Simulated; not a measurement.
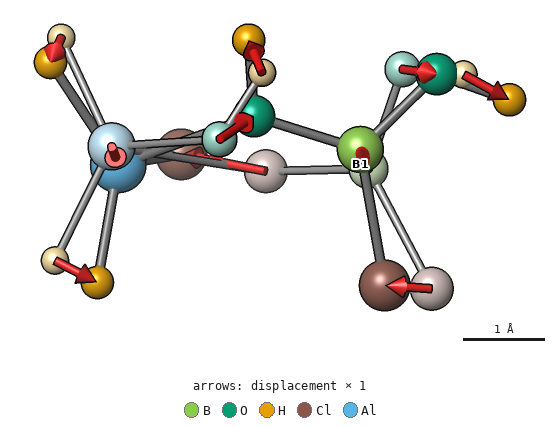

A relaxation of AlBH4O2Cl2. The starting structure is drawn faded, the final one solid; red arrows show the displacements, at their true length. The two geometries are superimposed by the best rigid fit.

The picture is a ball-and-stick view, seen at a tilt.

The run prepares an end point of a later path (reaction) calculation, from a guessed geometry.

Theory: RKS PBE0/def2-SVP. Set-up: no spin polarisation; force threshold 0.03 eV/Å; at most 50 steps.

**What happened in the run?**

The atom that moves furthest after the best rigid fit is a Cl atom (1.23 Å). By element the largest moves are Cl 1.23 Å, B 0.98 Å, O 0.86 Å, H 0.65 Å, Al 0.61 Å. Near-neighbour distances that change, for instance: B–Cl 1.796 → 3.589 Å, B–O 2.604 → 1.392 Å, Cl–Cl 3.056 → 3.900 Å, Al–Cl 2.751 → 2.149 Å. New bonds form, among them: B–O (2.60 → 1.39 Å). Bonds break, among them: B–Cl (1.80 → 3.59 Å). Bond angles that change, for instance: O–Al–H 119.1° → 93.3°, Cl–Al–H 96.7° → 114.7°, Cl–Al–H 99.7° → 116.2°. After 21 accepted moves (22 points after the start) the energy has fallen by 34.2 kcal/mol. Largest force component: 1.1 eV/Å at the start, 0.015 eV/Å at the end. The line search rejected the trial step at point 21 of the run.

Timing: the PBE0/def2-SVP relaxation behind this (10 atoms in its input) took 24 s on 4 threads of AMD EPYC 9R45 (Zen 5), with a peak memory of 0.3 GiB. Launch command: `dft run input.yaml --threads 4 --pin off --max-ram 5120MiB --backend cpu --events-out ev --progress --plain --runs-dir out`. The host was shared, so the time is rough. The program was a development build.
